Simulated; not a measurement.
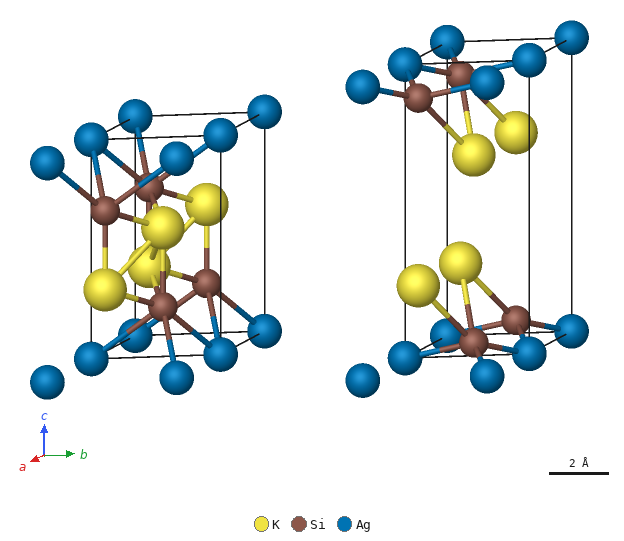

Two geometries of a crystal of K$_{2}$Si$_{2}$Ag (built on the EuMn2P2 type) (coarse preliminary run), drawn at one scale. One is the start of a relaxation, the other its converged end. A ball-and-stick model of the cell of the calculation, repeated 2 × 1 × 1 with one cell outlined, seen slightly off an axis.

Method: DFT PBE, scalar-relativistic, plane waves, PAW. Settings: plane-wave cutoff 420 eV; k-point mesh 6 × 6 × 2; occupations gaussian; smearing width 0.1 eV; no spin polarisation; cell and atoms relaxed; force threshold 0.04 eV/Å; at most 70 steps.

Which one is relaxed?

The right one is the relaxed one. Case: EuMn2P2 type (P-3m1, No. 164). The energy falls by 6.604 eV per cell of the calculation in 18 accepted moves (20 points after the start). Largest force component: 3.9 eV/Å at the start, 0.0098 eV/Å at the end. Pressure: 6.12 GPa at the start and 0.00 GPa at the end. The SCF was repeated twice at an unchanged geometry on a basis and grid sized afresh for the cell, which shifted the energy by 53.7 meV per cell of the calculation at most. The largest moves relative to the cell, 1.98 Å, are those of Si atoms. Largest moves by element: Si 1.98 Å, K 0.90 Å. Ag stays in place. The volume changes by +23.8 %, with a = b 4.528 → 4.353 Å (−3.9 %), c 7.688 → 10.294 Å (+33.9 %). Some distances before and after: K–Si 2.768 → 6.582 Å, Si–Si 4.777 → 2.877 Å, K–K 3.200 → 4.955 Å, K–Si 4.920 → 3.712 Å. New near contacts form, among them: K–Si (4.92 → 3.71 Å). Near contacts open, among them: K–K (3.20 → 4.96 Å), K–Si (2.77 → 6.58 Å). Among the angles between lasting bonds that change: Si–K–Si 109.5° → 79.2°, K–Si–K 109.5° → 79.2°. The space group stays P-3m1 (No. 164).

Limits of the set-up: the k-point mesh may be coarse for a cell with partly filled bands.

Cost: the PBE cell relaxation behind this (5 atoms in its input) took 73 s of wall time on one thread of Arm Neoverse V2, with a peak memory of 0.41 GiB. The command was `dft run input.yaml --threads 1 --pin off --max-ram 2560MiB --backend cpu --events-out ev --progress --plain --runs-dir out`. The host was shared with other jobs. The program was a development build.
